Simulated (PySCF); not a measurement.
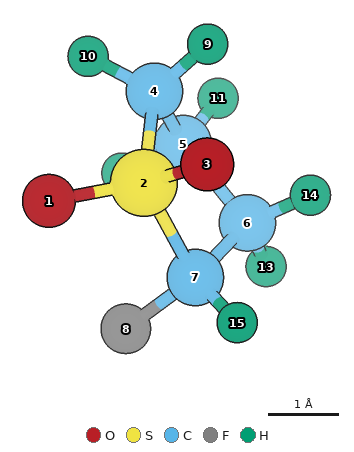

C₄H₇FO₂S, before the relaxation. Style: ball-and-stick. Shown from a free direction.

The start comes from GFN2-xTB.

The calculation used PBE0-D3(BJ)/def2-SVP geometry optimisation, gas phase in PySCF 2.14.0, density-fitted response routines.

```xyz
15

O    -1.0966    1.8883    1.3868
S    -0.7171    1.2886    0.1448
O    -1.0107    2.0025   -1.0665
C    -1.3454   -0.4278    0.0050
C    -0.1001   -1.2740    0.1670
C     1.0575   -0.5262   -0.5072
C     1.0935    0.8525    0.1052
F     1.5742    0.8215    1.3789
H    -1.7892   -0.5116   -0.9822
H    -2.0879   -0.5845    0.7787
H    -0.2264   -2.2634   -0.2735
H     0.1296   -1.3953    1.2274
H     2.0020   -1.0502   -0.3543
H     0.8719   -0.4229   -1.5769
H     1.6402    1.6104   -0.4551
```

Predict the outcome.

Answer. Over 7 geometry steps the energy falls by 2.84 kcal/mol. Largest force component: 1.8 eV/Å at the start, 0.012 eV/Å at the end. The largest move after the best rigid fit is that of O3, 0.10 Å. Largest moves by element: O 0.10 Å, H 0.08 Å, F 0.06 Å, C 0.03 Å, S 0.02 Å. Near-neighbour distances that change, for instance: O1–S2 1.431 → 1.455 Å, S2–O3 1.436 → 1.461 Å, S2–C7 1.863 → 1.848 Å, C4–H10 1.084 → 1.097 Å. Bond angles that change, for instance: O1–S2–O3 118.0° → 122.4°, S2–C7–H15 109.6° → 106.6°, O1–S2–C7 112.0° → 110.0°. The run took about 80 core-seconds on a shared host.

Final geometry:

```xyz
15

O    -1.0786    1.9102    1.3986
S    -0.7219    1.3026    0.1251
O    -0.9753    1.9606   -1.1542
C    -1.3331   -0.4135    0.0337
C    -0.0921   -1.2922    0.1476
C     1.0675   -0.5282   -0.5025
C     1.0686    0.8456    0.1225
F     1.5198    0.8032    1.4025
H    -1.8278   -0.4915   -0.9443
H    -2.0649   -0.5417    0.8410
H    -0.2508   -2.2740   -0.3201
H     0.1470   -1.4635    1.2080
H     2.0395   -1.0196   -0.3490
H     0.9057   -0.4214   -1.5873
H     1.5920    1.6313   -0.4435
```

The end point in the same view:

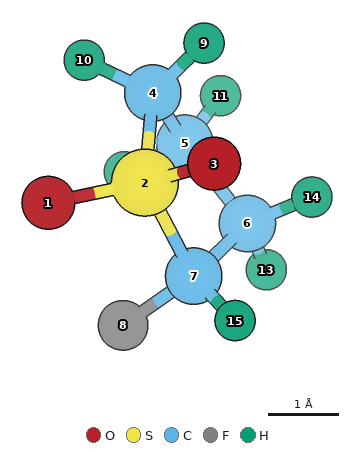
